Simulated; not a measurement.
# Atoms in LaBi

LaBi in the tetragonal space group P4/mmm, with a = 4.224 Å and c = 3.464 Å. Cell and atoms were relaxed with PBEsol.

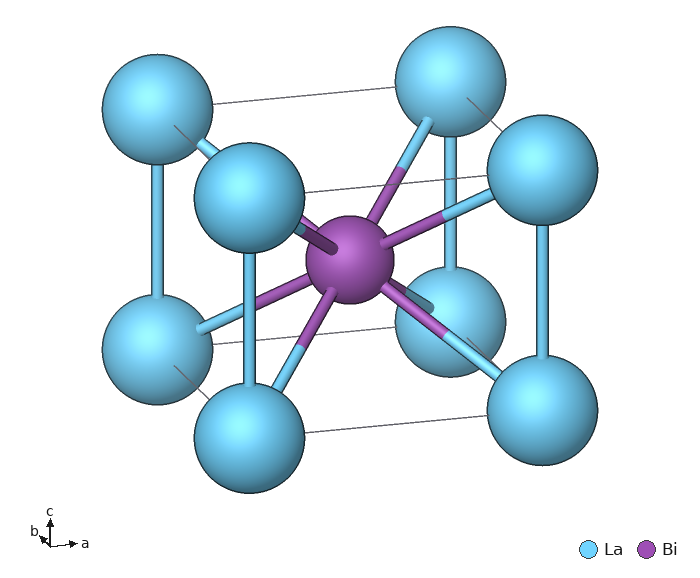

Around each La lie two La, in a straight line, 3.46 Å away. Each Bi has eight La neighbours, 3.45 Å away, at the corners of a distorted cube.

The conventional cell holds 1 formula unit in 61.8 Å³, which makes a density of 9.35 g/cm³. This arrangement was built for the calculation; it isn't taken from a measured crystal.

Run time: 4 min on 4 threads of Arm Neoverse V2, shared host (cell relaxation, PBEsol, LaBi, 4 atoms, k-mesh 10×10×6, cutoff 420 eV).
